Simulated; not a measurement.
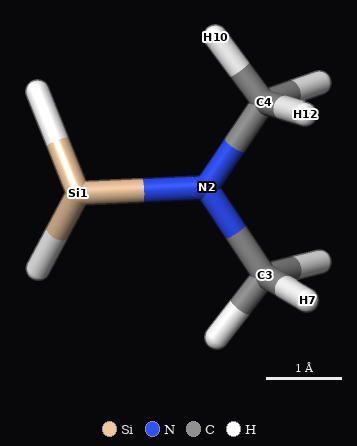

The structure (stick view, seen at a tilt; atoms are numbered from 1 in the order of the input). Bond lengths as drawn: C–H 1.10 to 1.11 Å, C–N 1.44 Å, H–Si 1.50 Å and N–Si 1.75 Å.

# C₂H₈NSi: single-point calculation

C₂H₈NSi, multiplicity 2, computed with HF/def2-SVP, UHF.

The geometry was optimised with PBE0/def2-SVP.

Input file:
```yaml
basis:
  gaussian:
    orbitals: def2-SVP
crystal:
  periodic: [false, false, false]
  atoms:
    - {symbol: Si, position_ang: [-0.919480, -0.598233, -0.049697]}
    - {symbol: N, position_ang: [-0.671821, 0.470250, 1.307570]}
    - {symbol: C, position_ang: [-1.676017, 1.418415, 1.717393]}
    - {symbol: C, position_ang: [0.644946, 0.737964, 1.826972]}
    - {symbol: H, position_ang: [0.019044, -1.756878, 0.138172]}
    - {symbol: H, position_ang: [-2.345630, -1.066617, 0.024076]}
    - {symbol: H, position_ang: [-1.445774, 2.451585, 1.389876]}
    - {symbol: H, position_ang: [-1.768727, 1.436907, 2.819446]}
    - {symbol: H, position_ang: [-2.659500, 1.146208, 1.306309]}
    - {symbol: H, position_ang: [1.354986, -0.039944, 1.508890]}
    - {symbol: H, position_ang: [0.634105, 0.747620, 2.932859]}
    - {symbol: H, position_ang: [1.043196, 1.717003, 1.493783]}
magnetization:
  spin_polarized: true
  initial_magnetization: 1
hamiltonian:
  xc: hf
```

Machine: 8 threads of Arm Neoverse V2, 24 GiB of memory available, shared host.

Launched with:
```bash
dft run input.yaml --threads 8 --pin off --max-ram 17400MiB --events-out events.jsonl --progress --plain --runs-dir runs
```

The program's output:
```
Functional definition: HF
  name "HF"
  exchange = exact_x
  correlation = 0
1018 factors; integrals over basis functions are off by at most 1.2e-3 eV
mean field evaluation 1: about -11522.9059 eV, gradient 1.9e1 eV
mean field evaluation 2: about -11522.9099 eV, gradient 1.9e1 eV
mean field evaluation 4: about -11525.2238 eV, gradient 3.5e0 eV
mean field evaluation 8: about -11525.3052 eV, gradient 1.5e-1 eV
mean field -11525.30616904 eV, -423.5471895790 hartree, gradient 1.2e-5 eV, S^2 0.755894; 0 other end points of the search recorded, 0 dependent functions left out
reference -11525.30616904 eV, -423.5471895790 hartree; 21, 20 occupied and 79, 80 virtual orbitals, 1018 factors
Total energy: -11525.30616904 eV, -423.5471895790 hartree
```

Key numbers:

| quantity | value |
| --- | --- |
| outcome | converged |
| total energy | −423.547190 hartree |
| basis functions | 100 |
| ⟨S²⟩ | 0.756 |
| SCF solution under orbital rotations | stable |
| peak memory | 0.21 GiB |

Time and hardware: the run behind this (12 atoms in its input) needed 0.38 s (wall time) on 8 threads of Arm Neoverse V2. The machine was shared, and the program was a development build.
